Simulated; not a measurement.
Nudged elastic band, with input and output: C2H9BClNSi

- system: C2H9BClNSi, SMILES CB[SiH](N)CCl
- method: RKS PBE/def2-SVP

One setting was made poor on purpose. It belongs to a series of runs on one base structure; here: band between the two ends.

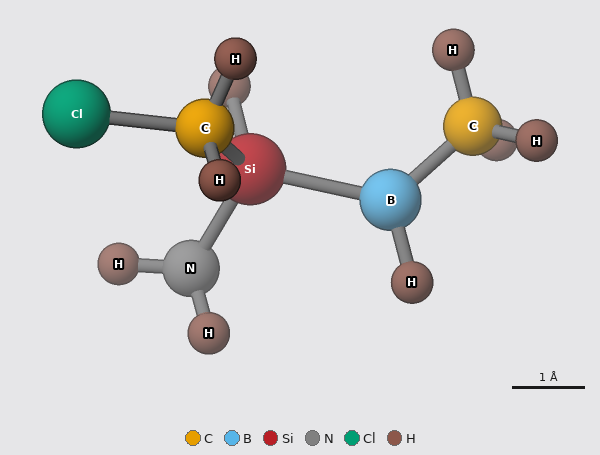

*The structure as given in the input (ball-and-stick view, seen at a tilt).*

**Key numbers**

```tsv
quantity	value
outcome	converged
barrier, forward	0.060 eV
barrier, backward	0.064 eV
hardware	2 threads of AMD EPYC (Zen 3), 16 GiB of memory available, shared host
wall time	44 s (CPU time 85 s)
peak memory	0.2 GiB
```

**Notes**

A deliberately poor setting: few images. The order of the saddle point was not checked.

**The input**
```yaml
crystal:
  periodic: [false, false, false]
  atoms:
    - { symbol: C, position_ang: [-0.586603, -2.247601, -1.010135] }
    - { symbol: B, position_ang: [0.029495, -1.357507, 0.112516] }
    - { symbol: Si, position_ang: [-0.343117, 0.620884, 0.35479] }
    - { symbol: "N", position_ang: [-0.28322, 1.013008, 2.059968] }
    - { symbol: C, position_ang: [0.925568, 1.587862, -0.736077] }
    - { symbol: Cl, position_ang: [0.766509, 3.365136, -0.395478] }
    - { symbol: H, position_ang: [-1.432989, -2.746362, -0.46722] }
    - { symbol: H, position_ang: [0.057502, -3.083809, -1.352203] }
    - { symbol: H, position_ang: [-1.042994, -1.727423, -1.875037] }
    - { symbol: H, position_ang: [0.777261, -1.894219, 0.920488] }
    - { symbol: H, position_ang: [-1.687561, 1.065806, -0.16508] }
    - { symbol: H, position_ang: [-0.408605, 1.99545, 2.324232] }
    - { symbol: H, position_ang: [0.485917, 0.606927, 2.60043] }
    - { symbol: H, position_ang: [1.97761, 1.311726, -0.521563] }
    - { symbol: H, position_ang: [0.743328, 1.439424, -1.82023] }
basis:
  gaussian: { orbitals: def2-SVP }
hamiltonian:
  xc: pbe
neb:
  order_check: false
  images: 1
  f_tol: 0.03
  max_iterations: 60
  climbing: false
  final_atoms:
    - { symbol: C, position_ang: [-0.50352148, -2.41216041, -0.10086296] }
    - { symbol: B, position_ang: [-0.3341206, -1.09028218, -0.91247788] }
    - { symbol: Si, position_ang: [-0.39224942, 0.7591265, -0.08206982] }
    - { symbol: "N", position_ang: [-0.6359059, 0.65845368, 1.65273671] }
    - { symbol: C, position_ang: [1.1598389, 1.77570346, -0.60373887] }
    - { symbol: Cl, position_ang: [1.1475401, 3.38141147, 0.24583844] }
    - { symbol: H, position_ang: [0.55625662, -2.74400696, 0.06001606] }
    - { symbol: H, position_ang: [-0.97316651, -3.24533693, -0.66346997] }
    - { symbol: H, position_ang: [-0.96139287, -2.31237719, 0.90275513] }
    - { symbol: H, position_ang: [-0.1110925, -1.17117955, -2.11294571] }
    - { symbol: H, position_ang: [-1.55440671, 1.5394113, -0.65077723] }
    - { symbol: H, position_ang: [-0.67009434, 1.54899112, 2.16087393] }
    - { symbol: H, position_ang: [-0.03306429, 0.00863137, 2.16666476] }
    - { symbol: H, position_ang: [2.11457597, 1.278562, -0.33813922] }
    - { symbol: H, position_ang: [1.16890403, 1.97435434, -1.69500237] }
  initial_path:
    images:
      - { positions_ang: [[-0.586603, -2.247601, -1.010135], [0.029495, -1.357507, 0.112516], [-0.343117, 0.620884, 0.35479], [-0.28322, 1.013008, 2.059968], [0.925568, 1.587862, -0.736077], [0.766509, 3.365136, -0.395478], [-1.432989, -2.746362, -0.46722], [0.057502, -3.083809, -1.352203], [-1.042994, -1.727423, -1.875037], [0.777261, -1.894219, 0.920488], [-1.687561, 1.065806, -0.16508], [-0.408605, 1.99545, 2.324232], [0.485917, 0.606927, 2.60043], [1.97761, 1.311726, -0.521563], [0.743328, 1.439424, -1.82023]] }
      - { positions_ang: [[0.08180688, -2.21808013, -0.40678348], [-1.03208401, -1.04892756, -0.47293605], [-0.66875442, 0.74266124, 0.18809975], [-0.10928813, 0.60801829, 1.95166651], [0.75761593, 1.49833573, -0.78695993], [1.04112606, 3.17824099, -0.19695389], [0.96888691, -1.83313587, -1.01743578], [-0.28359844, -3.10423111, -0.83386676], [0.38385966, -2.32020619, 0.62403499], [-2.12189889, -1.29333519, -0.89238343], [-1.86185617, 1.56435679, 0.09693473], [0.00081531, 1.58900279, 2.29434646], [0.70013664, 0.15808212, 1.94920018], [1.64758315, 0.91631686, -0.62376097], [0.47375053, 1.51220322, -1.84380133]] }
      - { positions_ang: [[-0.50352148, -2.41216041, -0.10086296], [-0.3341206, -1.09028218, -0.91247788], [-0.39224942, 0.7591265, -0.08206982], [-0.6359059, 0.65845368, 1.65273671], [1.1598389, 1.77570346, -0.60373887], [1.1475401, 3.38141147, 0.24583844], [0.55625662, -2.74400696, 0.06001606], [-0.97316651, -3.24533693, -0.66346997], [-0.96139287, -2.31237719, 0.90275513], [-0.1110925, -1.17117955, -2.11294571], [-1.55440671, 1.5394113, -0.65077723], [-0.67009434, 1.54899112, 2.16087393], [-0.03306429, 0.00863137, 2.16666476], [2.11457597, 1.278562, -0.33813922], [1.16890403, 1.97435434, -1.69500237]] }
```

Launch command:
```bash
dft run input.yaml --threads 2 --pin off --max-ram 3072MiB --backend cpu --events-out ev --progress --plain --runs-dir out
```

**Output**
```
Engine: dft, x86_64-unknown-linux-gnu
Functional definition: PBE
  parameter kappa = 0.804
  parameter beta = 0.06672455060314922
  exchange = pbe_x(kappa = kappa, mu = beta*pi^2/3)
  correlation = pbe_c(beta = beta)
1555 factors; their error is unknown
mean field evaluation 1: about -24746.0221 eV, gradient 8.4e1 eV
mean field evaluation 2: about -24688.7509 eV, gradient 1.4e2 eV
mean field evaluation 4: about -24761.9892 eV, gradient 1.3e1 eV
mean field evaluation 8: about -24762.4789 eV, gradient 2.3e-1 eV
mean field evaluation 16: about -24762.3970 eV, gradient 1.3e-3 eV
mean field -24762.39699847 eV, -910.0013051381 hartree, gradient 1.2e-5 eV, S^2 0.000000; 0 other end points of the search recorded, 0 dependent functions left out
the calculation of the forces begins
reference -24762.39704147 eV, -910.0013067184 hartree; 32, 32 occupied and 105, 105 virtual orbitals, 1555 factors
1555 factors; their error is unknown
mean field evaluation 32: about -24762.4009 eV, gradient 5.3e-2 eV
mean field -24762.40087500 eV, -910.0014475980 hartree, gradient 1.5e-5 eV, S^2 0.000000; 0 other end points of the search recorded, 0 dependent functions left out
[... from here on the field's lines of each further geometry are left out, up to the last ...]
NEB iter   1: max|band force component| = 7.177e0 eV/Å  barrier→ = 0.8506 eV  barrier← = 0.8545 eV  Δτ_max = 0.1650 Å  (88 SCF iters)
NEB iter   2: max|band force component| = 7.262e0 eV/Å  barrier→ = 0.6114 eV  barrier← = 0.6153 eV  Δτ_max = 0.1844 Å  (34 SCF iters)
NEB iter   3: max|band force component| = 7.137e0 eV/Å  barrier→ = 1.4100 eV  barrier← = 1.4139 eV  Δτ_max = 0.2000 Å  (35 SCF iters)
NEB iter   4: max|band force component| = 6.137e0 eV/Å  barrier→ = 1.9465 eV  barrier← = 1.9504 eV  Δτ_max = 0.1952 Å  (35 SCF iters)
NEB iter   5: max|band force component| = 5.380e0 eV/Å  barrier→ = 1.8948 eV  barrier← = 1.8987 eV  Δτ_max = 0.1953 Å  (30 SCF iters)
NEB iter   6: max|band force component| = 4.911e0 eV/Å  barrier→ = 2.1948 eV  barrier← = 2.1987 eV  Δτ_max = 0.1974 Å  (29 SCF iters)
NEB iter   7: max|band force component| = 3.801e0 eV/Å  barrier→ = 1.9669 eV  barrier← = 1.9708 eV  Δτ_max = 0.2000 Å  (28 SCF iters)
NEB iter   8: max|band force component| = 2.442e0 eV/Å  barrier→ = 1.2519 eV  barrier← = 1.2558 eV  Δτ_max = 0.1942 Å  (29 SCF iters)
NEB iter   9: max|band force component| = 1.393e0 eV/Å  barrier→ = 0.5025 eV  barrier← = 0.5064 eV  Δτ_max = 0.1959 Å  (34 SCF iters)
NEB iter  10: max|band force component| = 5.716e-1 eV/Å  barrier→ = 0.1696 eV  barrier← = 0.1735 eV  Δτ_max = 0.1413 Å  (29 SCF iters)
NEB iter  11: max|band force component| = 3.662e-1 eV/Å  barrier→ = 0.0959 eV  barrier← = 0.0997 eV  Δτ_max = 0.0619 Å  (28 SCF iters)
NEB iter  12: max|band force component| = 2.604e-1 eV/Å  barrier→ = 0.0739 eV  barrier← = 0.0778 eV  Δτ_max = 0.0808 Å  (29 SCF iters)
NEB iter  13: max|band force component| = 9.467e-2 eV/Å  barrier→ = 0.0647 eV  barrier← = 0.0685 eV  Δτ_max = 0.0624 Å  (30 SCF iters)
NEB iter  14: max|band force component| = 7.105e-2 eV/Å  barrier→ = 0.0616 eV  barrier← = 0.0655 eV  Δτ_max = 0.0594 Å  (29 SCF iters)
NEB iter  15: max|band force component| = 5.416e-2 eV/Å  barrier→ = 0.0608 eV  barrier← = 0.0646 eV  Δτ_max = 0.0321 Å  (30 SCF iters)
NEB iter  16: max|band force component| = 4.955e-2 eV/Å  barrier→ = 0.0606 eV  barrier← = 0.0645 eV  Δτ_max = 0.0102 Å  (29 SCF iters)
the calculation of the forces begins
reference -24762.33678929 eV, -909.9990924916 hartree; 32, 32 occupied and 105, 105 virtual orbitals, 1555 factors
1555 factors; their error is unknown
mean field evaluation 192: about -24762.3367 eV, gradient 7.2e-4 eV
mean field -24762.33674611 eV, -909.9990909049 hartree, gradient 2.7e-5 eV, S^2 0.000000; 1 other end points of the search recorded, 0 dependent functions left out
the calculation of the forces begins
reference -24762.33678929 eV, -909.9990924916 hartree; 32, 32 occupied and 105, 105 virtual orbitals, 1555 factors
NEB iter  17: max|band force component| = 5.921e-3 eV/Å  barrier→ = 0.0603 eV  barrier← = 0.0641 eV  Δτ_max = 0.0000 Å  (61 SCF iters)
```

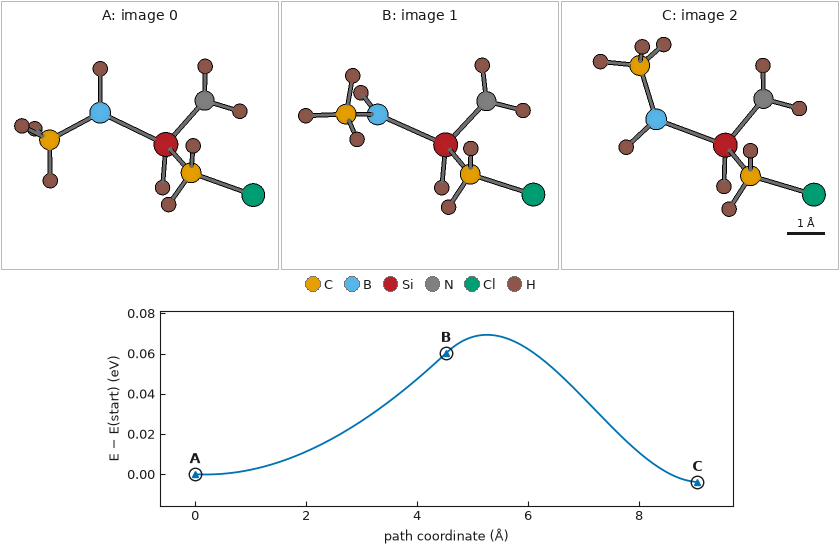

*Images of the last band (counted from 0; ball-and-stick, seen at a tilt) above the energy along the path; the line is a cubic interpolation that uses the forces.*

The highest image is number 1, 0.060 eV above the start and 0.064 eV above the end; the end lies 0.004 eV below the start. The path is 9.05 Å long. The band converged in 17 iterations.

```
Total energy: -24762.33678929 eV, -909.9990924916 hartree
Atom 0 at    -0.001358    -2.191564    -0.920762 Å, force    -0.005785     0.001384    -0.004776 eV/Å
Atom 1 at    -0.856178    -1.256180    -0.011263 Å, force     0.005020    -0.001063     0.000533 eV/Å
Atom 2 at    -0.571185     0.737592     0.272984 Å, force    -0.003676    -0.006287    -0.004381 eV/Å
Atom 3 at    -0.475379     1.089513     1.988510 Å, force    -0.009930     0.001743     0.002321 eV/Å
Atom 4 at     0.934729     1.426522    -0.702906 Å, force     0.007853    -0.002206     0.002397 eV/Å
Atom 5 at     1.201705     3.166547    -0.246163 Å, force     0.002822     0.001287     0.000267 eV/Å
Atom 6 at     0.678712    -1.720166    -1.656833 Å, force    -0.013572    -0.000503    -0.001645 eV/Å
Atom 7 at    -0.569268    -3.021105    -1.391241 Å, force     0.007222     0.000951    -0.001556 eV/Å
Atom 8 at     0.651565    -2.701804    -0.162455 Å, force    -0.002151     0.005796    -0.018185 eV/Å
Atom 9 at    -1.755568    -1.773259     0.636808 Å, force     0.007947    -0.003188     0.021161 eV/Å
Atom 10 at    -1.752489     1.481866    -0.311386 Å, force    -0.000557    -0.002873    -0.005642 eV/Å
Atom 11 at    -0.135037     2.027082     2.229369 Å, force    -0.002577     0.006248    -0.001094 eV/Å
Atom 12 at    -0.019607     0.398363     2.589536 Å, force    -0.001528     0.003834     0.003764 eV/Å
Atom 13 at     1.879280     0.887966    -0.485231 Å, force     0.003183    -0.001278     0.004754 eV/Å
Atom 14 at     0.768179     1.397929    -1.799564 Å, force     0.005728    -0.003847     0.002083 eV/Å
Dipole moment:     0.271708    -0.520218     0.000802 e Å
this run last wrote the band of iteration 17 to [file]
```

**The last band as extended XYZ (Å, eV, eV/Å)**
```
15
Properties=species:S:1:pos:R:3:forces:R:3 image=0 energy=-24762.39700
C    -0.5866   -2.2476   -1.0101    0.0016  -0.0037   0.0017
B     0.0295   -1.3575    0.1125   -0.0044   0.0007  -0.0044
Si   -0.3431    0.6209    0.3548   -0.0019   0.0014   0.0092
N    -0.2832    1.0130    2.0600   -0.0012  -0.0057  -0.0126
C     0.9256    1.5879   -0.7361    0.0010   0.0035  -0.0013
Cl    0.7665    3.3651   -0.3955   -0.0002  -0.0035  -0.0002
H    -1.4330   -2.7464   -0.4672    0.0008   0.0024  -0.0019
H     0.0575   -3.0838   -1.3522   -0.0010   0.0011   0.0010
H    -1.0430   -1.7274   -1.8750   -0.0003   0.0005   0.0012
H     0.7773   -1.8942    0.9205    0.0028   0.0001   0.0025
H    -1.6876    1.0658   -0.1651    0.0008   0.0001   0.0009
H    -0.4086    1.9954    2.3242   -0.0001   0.0020   0.0015
H     0.4859    0.6069    2.6004    0.0013   0.0007   0.0021
H     1.9776    1.3117   -0.5216    0.0004  -0.0001  -0.0001
H     0.7433    1.4394   -1.8202    0.0004   0.0004   0.0003
15
Properties=species:S:1:pos:R:3:forces:R:3 image=1 energy=-24762.33675
C    -0.0014   -2.1916   -0.9208   -0.0058   0.0014  -0.0048
B    -0.8562   -1.2562   -0.0113    0.0050  -0.0011   0.0005
Si   -0.5712    0.7376    0.2730   -0.0037  -0.0063  -0.0044
N    -0.4754    1.0895    1.9885   -0.0099   0.0017   0.0023
C     0.9347    1.4265   -0.7029    0.0079  -0.0022   0.0024
Cl    1.2017    3.1665   -0.2462    0.0028   0.0013   0.0003
H     0.6787   -1.7202   -1.6568   -0.0136  -0.0005  -0.0016
H    -0.5693   -3.0211   -1.3912    0.0072   0.0010  -0.0016
H     0.6516   -2.7018   -0.1625   -0.0022   0.0058  -0.0182
H    -1.7556   -1.7733    0.6368    0.0079  -0.0032   0.0212
H    -1.7525    1.4819   -0.3114   -0.0006  -0.0029  -0.0056
H    -0.1350    2.0271    2.2294   -0.0026   0.0062  -0.0011
H    -0.0196    0.3984    2.5895   -0.0015   0.0038   0.0038
H     1.8793    0.8880   -0.4852    0.0032  -0.0013   0.0048
H     0.7682    1.3979   -1.7996    0.0057  -0.0038   0.0021
15
Properties=species:S:1:pos:R:3:forces:R:3 image=2 energy=-24762.40087
C    -0.5035   -2.4122   -0.1009    0.0076  -0.0016   0.0043
B    -0.3341   -1.0903   -0.9125   -0.0012   0.0052  -0.0002
Si   -0.3922    0.7591   -0.0821   -0.0078  -0.0018   0.0013
N    -0.6359    0.6585    1.6527    0.0033   0.0029   0.0049
C     1.1598    1.7757   -0.6037   -0.0015   0.0041   0.0014
Cl    1.1475    3.3814    0.2458    0.0000  -0.0043  -0.0042
H     0.5563   -2.7440    0.0600   -0.0046  -0.0005  -0.0026
H    -0.9732   -3.2453   -0.6635   -0.0013   0.0025   0.0001
H    -0.9614   -2.3124    0.9028   -0.0005  -0.0015   0.0003
H    -0.1111   -1.1712   -2.1129    0.0045  -0.0002  -0.0020
H    -1.5544    1.5394   -0.6508   -0.0003   0.0008  -0.0029
H    -0.6701    1.5490    2.1609    0.0017  -0.0043  -0.0010
H    -0.0331    0.0086    2.1667   -0.0012   0.0005  -0.0005
H     2.1146    1.2786   -0.3381    0.0000  -0.0020   0.0010
H     1.1689    1.9744   -1.6950    0.0014   0.0001   0.0000
```
